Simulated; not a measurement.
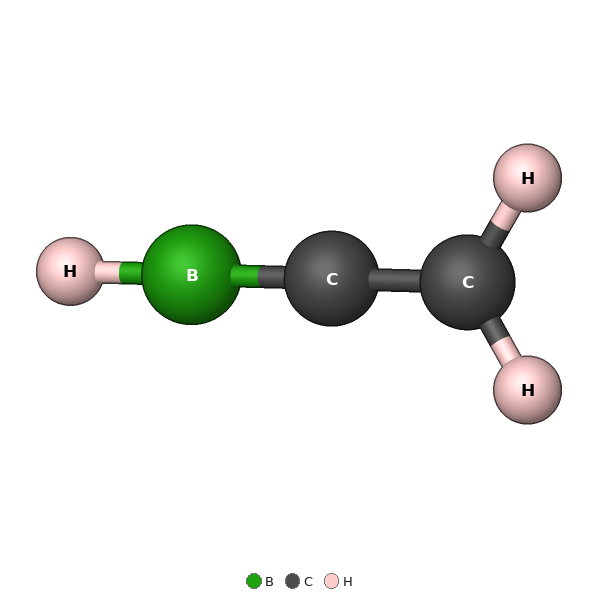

The geometry was computed by an optimisation with PBE0-D4/def2-TZVP. No frequency run is at hand to confirm it as a minimum. Properties computed with RKS PBE0-D4/def2-TZVPP.

Predict the main results.

The species is C₂H₃B.
- HOMO energy (Kohn–Sham orbital): −6.33 eV
- LUMO energy (Kohn–Sham orbital): −2.62 eV
- HOMO–LUMO gap: 3.71 eV

Cost: the PBE0-D4/def2-TZVPP run behind this (6 atoms in its input) took 0.55 s of wall time on 2 threads of Intel Xeon Gold 6455B. The host was shared, so the time is rough. The program was a development build.
